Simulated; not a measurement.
# C2H4ClFOSi: what the fields show

```yaml
atoms:
  - { symbol: F, position_ang: [-1.8049, -0.3359, 0.3249] }
  - { symbol: C, position_ang: [-0.4963, -0.0604, 0.0195] }
  - { symbol: C, position_ang: [0.2668, -1.3201, -0.2927] }
  - { symbol: Cl, position_ang: [-0.3474, -2.1208, -1.7912] }
  - { symbol: O, position_ang: [-0.3751, 0.9956, -0.9147] }
  - { symbol: Si, position_ang: [0.2405, 1.5473, 0.6105] }
  - { symbol: H, position_ang: [1.3375, -1.0924, -0.4505] }
  - { symbol: H, position_ang: [0.1616, -2.0397, 0.5415] }
  - { symbol: H, position_ang: [-0.6088, 2.5412, 1.3323] }
  - { symbol: H, position_ang: [1.7090, 1.8339, 0.6235] }
```

These are results of RKS PBE-D4/def2-SVP, not measurements.

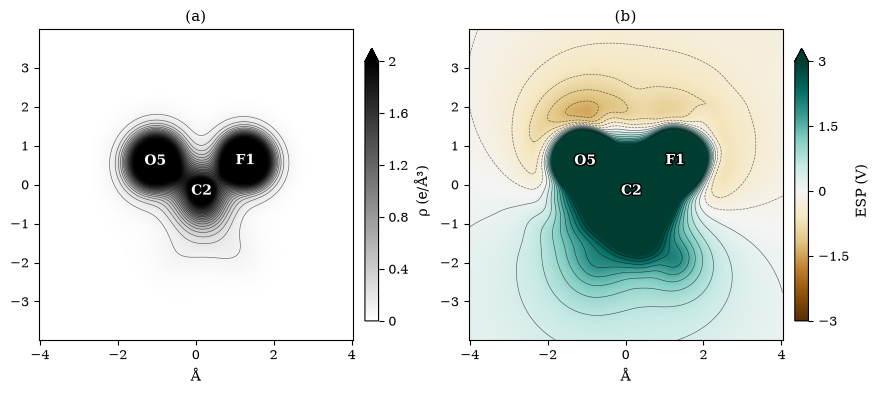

Figure 1. (a) electron density; (b) electrostatic potential on the plane of atoms F1, C2 and O5.

What does the map show?

Answer.
- Atoms in the plane: F, C and O.
- C–F (1.37 Å): ρ at the midpoint is about 2.1 e/Å³, with its minimum of 1.7 e/Å³ about 0.5 Å from C.
- C–O (1.42 Å): ρ at the midpoint is about 2.1 e/Å³, with its minimum of 1.8 e/Å³ about 0.5 Å from C.
- In this plane, outside the dense part of the molecule, the potential is most negative (−1.4 V) near O5.

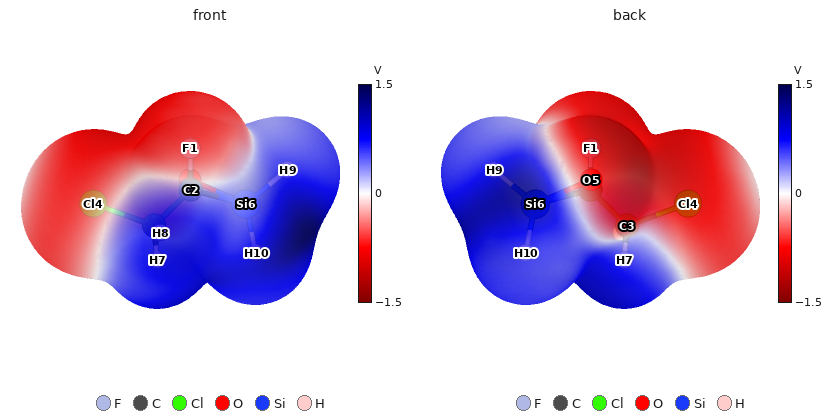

Figure 2. The molecular electrostatic potential painted on the density surface at 0.001 e/bohr³, seen from the front and from behind; the colour scale runs from red (negative) to blue (positive).

Describe the electrostatic potential map.

Answer. The most negative region (about −1.3 V, or −30 kcal/mol for a unit charge) lies over O5, the most positive (about +1.5 V, or +35 kcal/mol for a unit charge) over Si6. O5 is a likely acceptor of a hydrogen bond.

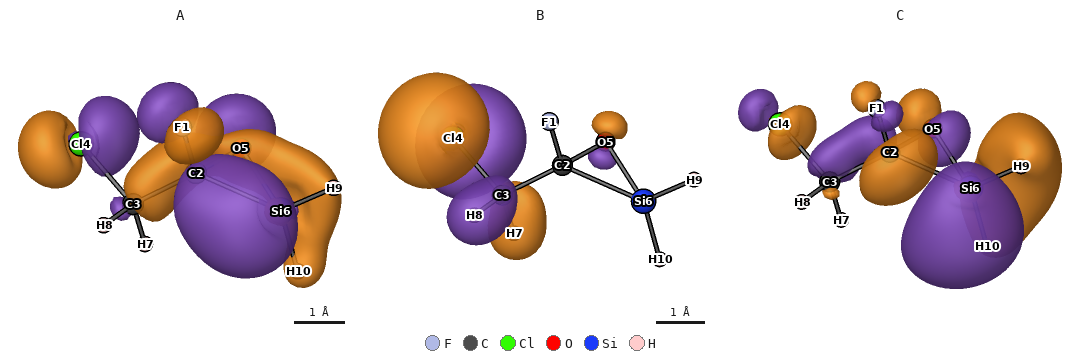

Figure 3. Three frontier orbitals at ±0.1 Å⁻³ᐟ² (orange and purple are the two phases), in no order.

Which picture is the HOMO−1, the HOMO and the LUMO?

Answer. B is the HOMO−1 (−6.80 eV). It lies mainly on Cl4 (about 85 %) and C3 (about 5 %); largely a lone pair of Cl4. A is the HOMO (−6.31 eV). It lies mainly on Si6 (about 25 %), C2 (about 20 %), O5 (about 20 %), F1 (about 10 %) and Cl4 (about 10 %). C is the LUMO (−1.84 eV). By Hirshfeld shares it lies mainly on Si6 (about 60 %), C2 (about 15 %) and O5 (about 10 %).

What is the HOMO–LUMO gap?

Answer. 4.47 eV between the orbital energies.

Timing: the PBE-D4/def2-SVP relaxation behind this (10 atoms in its input) took 7.5 s on 2 threads of AMD EPYC 9R45 (Zen 5), with a peak memory of 0.2 GiB. The command was `dft run input.yaml --threads 2 --pin off --max-ram 3072MiB --backend cpu --events-out ev --progress --plain --runs-dir out`. The host was shared, and the program was a development build.
